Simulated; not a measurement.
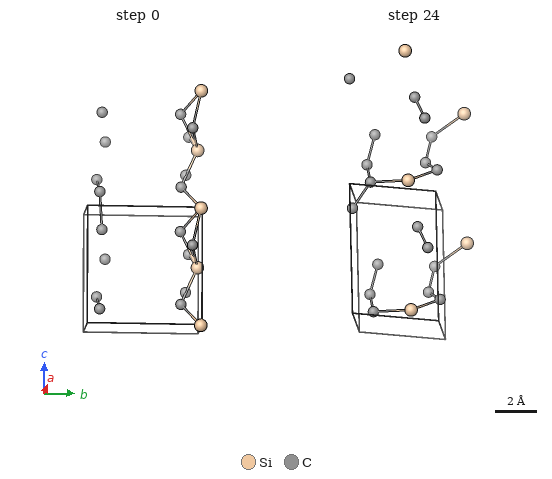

The structure of a crystal of SiC$_{4}$ (a generated structure, set up in P1) (coarse preliminary run) before (left) and after (right) a relaxation, at one scale.

Style: ball-and-stick. Shown: the cell of the calculation, repeated 1 × 1 × 2 with one cell outlined, from a free direction.

Method: DFT PBE, scalar-relativistic, plane waves, PAW. Set-up: plane-wave cutoff 420 eV; k-point mesh 6 × 4 × 4; occupations gaussian; smearing width 0.2 eV; no spin polarisation; cell and atoms relaxed; force threshold 0.025 eV/Å; at most 60 steps.

> Summarise the run.

The run was cut off at its time limit before the relaxation converged, so the last structure is only a point on the way. Over 23 accepted moves (24 points after the start) the energy falls by 1838 meV per atom. The largest force component goes from 6.9 to 0.27 eV/Å. Pressure: 7.26 GPa at the start and 0.81 GPa at the end. The line search rejected the trial step at point 22 of the run, counted from 0. The atom that moves furthest relative to the cell is a Si atom (1.76 Å along [0 2 1]). By element the largest moves are Si 1.76 Å, C 0.80 Å. The drawn cell changes as follows: a 3.493 → 3.417 Å (−2.2 %), b 5.691 → 4.422 Å (−22.3 %), c 5.837 → 6.423 Å (+10.1 %), α 90.5° → 96.5°, β 87.7° → 72.4°, γ 90.3° → 110.9°; the volume changes by −25.5 %. Near-neighbour distances that change, for instance: C–Si 5.264 → 1.974 Å, C–Si 5.145 → 1.866 Å, C–Si 5.685 → 2.509 Å, C–Si 2.456 → 4.350 Å. New near contacts form, among them: C–C (1.93 → 1.52 Å), C–C (1.93 → 1.56 Å), C–C (1.98 → 1.37 Å), C–C (2.47 → 1.53 Å). Near contacts open, among them: C–Si (2.02 → 3.19 Å). Bond angles that change, for instance: C–Si–C 171.1° → 92.0°, Si–C–C 60.9° → 123.8°, C–Si–C 56.2° → 117.4°. The space group stays P1 (No. 1).

Limits of the set-up: without a dispersion correction the spacing of layers or molecules that only dispersion holds together is unreliable.

Cost: the PBE cell relaxation behind this (10 atoms in its input) was stopped at its time limit after 9.6 min of wall time on one thread of Arm Neoverse V1, with a peak memory of 0.37 GiB. Command: `dft run input.yaml --threads 1 --pin off --max-ram 2560MiB --backend cpu --events-out ev --progress --plain --runs-dir out`. The host was shared, and the program was a development build.
